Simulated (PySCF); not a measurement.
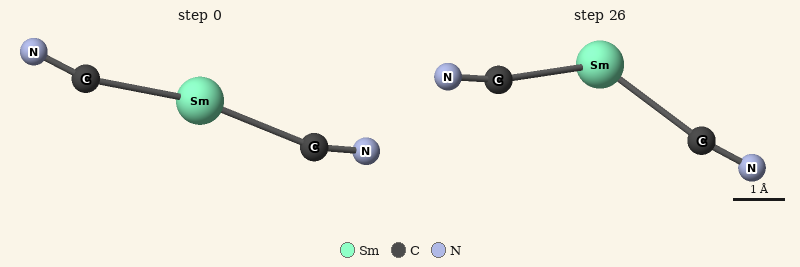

The structure of SmC2N2 before (left) and after (right) a relaxation, at one scale.

Style: ball-and-stick. Shown at a tilt.

The start is a saddle point found before, displaced along its imaginary mode.

The calculation used RKS TPSS, Sm lcecp-0-SVP with ECP52, C def2-SVP, N def2-SVP; non-relativistic Hamiltonian with scalar-relativistic core potentials; density fitting in PySCF.

The input:
```
mol = gto.M(atom='''
Sm     0.03572     0.00317    -0.00000
C     -0.24902    -0.02207     2.59198
N      0.01964     0.00174     3.77119
C     -0.24902    -0.02207    -2.59198
N      0.01964     0.00174    -3.77119''',
    basis={'Sm': 'lcecp-0-SVP', 'C': 'def2-SVP', 'N': 'def2-SVP'},
    ecp={'Sm': 'lcecp-0-SVP'},
    charge=0, spin=0)
mf = dft.RKS(mol, xc='TPSS')
mf.grids.atom_grid = (50, 194)  # f atoms: at least (60, 302), unpruned
mf = mf.density_fit()  # Sm AutoAux, C def2-universal-JKFIT, N def2-universal-JKFIT
mf.conv_tol = 1e-08; mf.max_cycle = 55
mf.kernel(dm0)
# quasi-Newton relaxation in Cartesian coordinates to a largest gradient under 0.00045 Eh/bohr, steps kept in the point group
```

Command:
```bash
OMP_NUM_THREADS=2 python run.py
```

### Summarise the run.

Over 26 geometry steps the energy falls by 18.2 kJ/mol. The largest force component goes from 2.9 to 0.0019 eV/Å. Sm1 moves most after the best rigid fit: 0.85 Å. Largest moves by element: Sm 0.85 Å, N 0.58 Å, C 0.29 Å. Near-neighbour distances that change, for instance: Sm1–C2 2.608 → 2.542 Å, C2–N3 1.210 → 1.179 Å. Bond angles that change, for instance: C2–Sm1–C4 167.4° → 130.0°, Sm1–C2–N3 160.8° → 168.7°.

Time and hardware: the PySCF run behind this (5 atoms in its input) needed 1.8 min (wall time) on 2 threads of Arm Neoverse V1. The host was shared with other jobs.
